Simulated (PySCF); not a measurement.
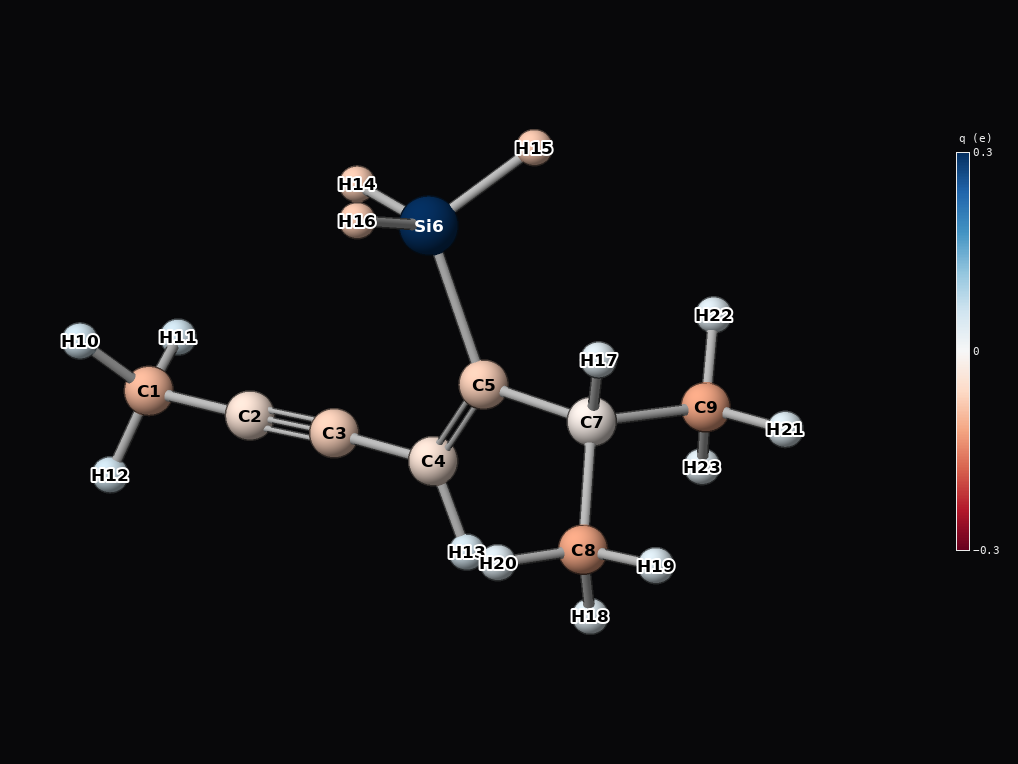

Atoms are coloured by their Hirshfeld charges. The geometry was computed by an optimisation with GFN2-xTB. No frequency run is at hand to confirm it as a minimum. Level of theory: PBE0/pcSseg-1, gas phase (PySCF 2.14.0).

### Which atom carries the highest charge (most positive or least negative)?

Si6 (0.30 e).

### And the lowest?

C8, C9 (−0.12 e).

List the Hirshfeld charges.

| atom | value (e) |
| --- | --- |
| C1 | −0.10 |
| C2 | −0.04 |
| C3 | −0.07 |
| C4 | −0.04 |
| C5 | −0.07 |
| Si6 | 0.30 |
| C7 | −0.02 |
| C8 | −0.12 |
| C9 | −0.12 |
| H10 | 0.06 |
| H11 | 0.06 |
| H12 | 0.06 |
| H13 | 0.05 |
| H14 | −0.08 |
| H15 | −0.08 |
| H16 | −0.08 |
| H17 | 0.04 |
| H18 | 0.04 |
| H19 | 0.04 |
| H20 | 0.04 |
| H21 | 0.04 |
| H22 | 0.04 |
| H23 | 0.04 |

The geometry is semi-empirical. Around Si such bond lengths and angles can be off by a tenth of an ångström or more and by several degrees, and values that hang on the shape move with them.

Cost: the PBE0/pcSseg-1 NMR shielding run behind this (23 atoms in its input) took 93 s of wall time on one thread of Arm Neoverse N1, with a peak memory of 1.1 GiB. The host was shared with other jobs, which can slow a run.
